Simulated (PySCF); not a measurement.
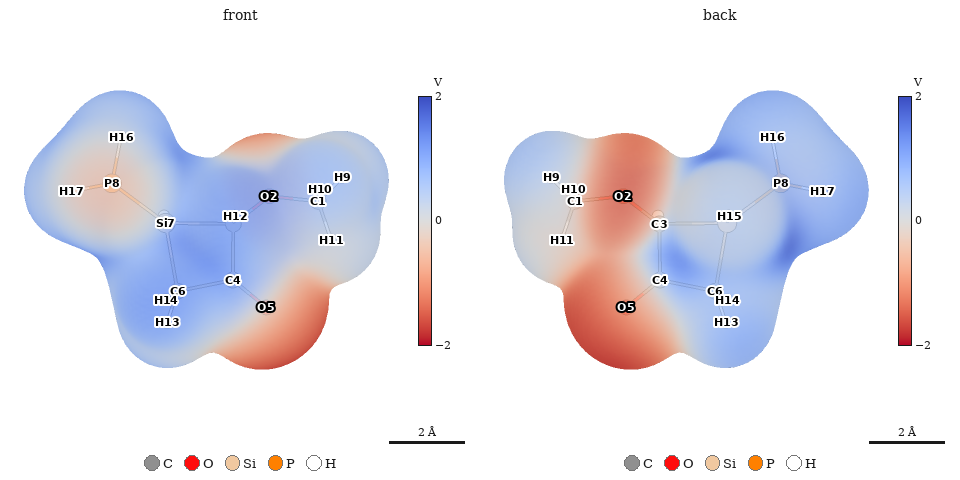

The picture shows: C$_{4}$H$_{9}$O$_{2}$PSi. The molecular electrostatic potential painted on the density surface at 0.002 e/bohr³, seen from the front and from behind; the colour scale runs from red (negative) to blue (positive).

Geometry: GFN2-xTB.

Computed with B3LYP/def2-SVPD, SCF density, gas phase in PySCF 2.14.0.

The calculation's input:

```
{"job": {"kind": "uv", "xc": "B3LYP", "basis": "def2-SVPD", "nstates": 8, "ntriplets": 3}, "charge": 0, "multiplicity": 1}
C     -2.688408    -0.809820     0.147289
O     -1.314330    -1.114814     0.035160
C     -0.464740    -0.062001     0.399387
C     -0.342691     1.114356    -0.555152
O     -1.133029     1.526503    -1.358260
C      1.117817     1.483509    -0.402561
Si     1.441692    -0.304947     0.214038
P      2.543166    -0.417668     2.157388
H     -3.226130    -1.713327    -0.133320
H     -2.943097    -0.536465     1.179363
H     -2.970473     0.007095    -0.521335
H     -0.721545     0.319771     1.402549
H      1.551852     1.883913    -1.314752
H      1.245102     2.228508     0.382051
H      1.755282    -1.224016    -0.882723
H      2.356393    -1.780675     2.318043
H      3.786140    -0.587891     1.572386
```

Launched as:

```sh
OMP_NUM_THREADS=1 python probes_run.py task.json out
```

Question: Describe the electrostatic potential map.

Answer: The most negative region (about −1.7 V) lies over O5, the most positive (about +1.4 V) over Si7. O5 is a likely acceptor of a hydrogen bond.

Question: What dipole moment does the calculation give?

Answer: Its dipole moment is 2.91 D.

Cost: the TDDFT B3LYP/def2-SVPD run behind this (17 atoms in its input) took 68 s (wall time) on one thread of Arm Neoverse V1, with a peak memory of 1.1 GiB. The host was shared with other jobs, which can slow a run.
